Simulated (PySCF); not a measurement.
# Run report: PN2, frequency calculation

System: PN2, multiplicity 2.
Method: UKS-based PBE0, P def2-TZVP, N def2-TZVP; non-relativistic Hamiltonian; density fitting (PySCF 2.14.0).

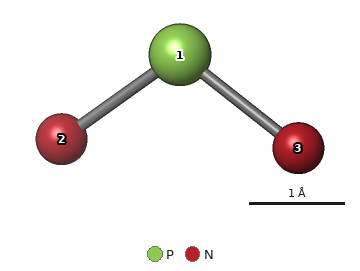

The structure as given in the input (ball-and-stick view, seen at a tilt; atoms are numbered from 1 in the order of the input). Bond lengths as drawn: N–P 1.61 Å.

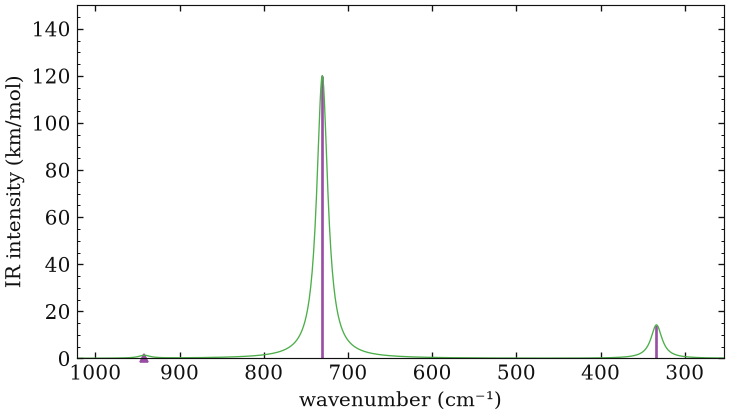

Harmonic infrared spectrum, unscaled: sticks (degenerate modes added up, dark ones marked on the axis) with a Lorentzian envelope of 16 cm⁻¹ full width, scaled to the tallest stick. 3 modes from 334 to 942 cm⁻¹, none imaginary. The strongest line is at 730 cm⁻¹ (120 km/mol). All modes, in cm⁻¹ (km/mol): 334 (14.2), 730 (120), 942 (1.2).

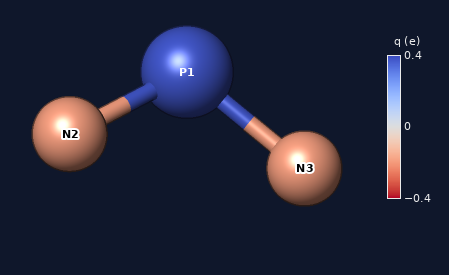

Mulliken charges, as the colour of each atom (ball-and-stick view, seen at a tilt; atoms are numbered from 1 in the order of the input). By element: P +0.38 and N −0.19 e.

The input and output of the run follow.

### The input
```python
from pyscf import gto, scf, dft
mol = gto.M(atom='''
P      0.000000     0.000000    -0.448154
N      1.304245     0.000000     0.495641
N     -1.304245     0.000000     0.495641''',
    basis={'P': 'def2-TZVP', 'N': 'def2-TZVP'},
    charge=0, spin=1)
mf = dft.UKS(mol, xc='PBE0')
mf.grids.atom_grid = (75, 302)
aux = {'P': 'def2-universal-JKFIT', 'N': 'def2-universal-JKFIT'}
mf = mf.density_fit(auxbasis=aux)
mf.conv_tol = 1e-09
mf.diis_space = 10
mf.max_cycle = 60
mf.verbose = 4
mf.kernel()
```

The script is an equivalent of the set-up of the self-consistent field. The run itself was carried out by a driver, which started from the orbitals of the step before it where there was one and computed the further properties.

Command:
```bash
OMP_NUM_THREADS=4 python axn.py task.json out
```

### The program's output
```
init E= -450.45068729409
  alpha nocc = 15  HOMO = -0.310359651029438  LUMO = -0.156214458044217
  beta  nocc = 14  HOMO = -0.341277719871604  LUMO = -0.161110829168604
  HOMO = -0.310359651029  LUMO = -0.161110829169  gap/eV = 4.06127
cycle= 1 E= -450.450687294062  delta_E= 2.8e-11  |g|= 8.4e-06  |ddm|= 8.31e-06
  alpha nocc = 15  HOMO = -0.310359151852989  LUMO = -0.156212459679303
  beta  nocc = 14  HOMO = -0.341275419810361  LUMO = -0.161109659315218
  HOMO = -0.310359151853  LUMO = -0.161109659315  gap/eV = 4.06129
Extra cycle  E= -450.450687293886  delta_E= 1.76e-10  |g|= 2e-05  |ddm|= 1.78e-05
converged SCF energy = -450.450687293886  <S^2> = 1.8153611  2S+1 = 2.8742728
```

### Summary

| quantity | value |
| --- | --- |
| outcome | converged |
| total energy | −450.450687 hartree |
| ⟨S²⟩ | 1.815 |
| zero-point energy | 0.004570 hartree |
| dipole moment | 1.67 D |
| wavenumbers, lowest and highest | 334 and 942 cm⁻¹ |
| hardware | 4 threads of Arm Neoverse V2, 24 GiB of memory available, shared host |
| wall time | 15 s (CPU time 48 s) |
| peak memory | 0.96 GiB |

### Notes

Checks after the run noted: spin contamination. ⟨S²⟩ is 1.82 against 0.75 for a pure state: the solution is spin-contaminated.
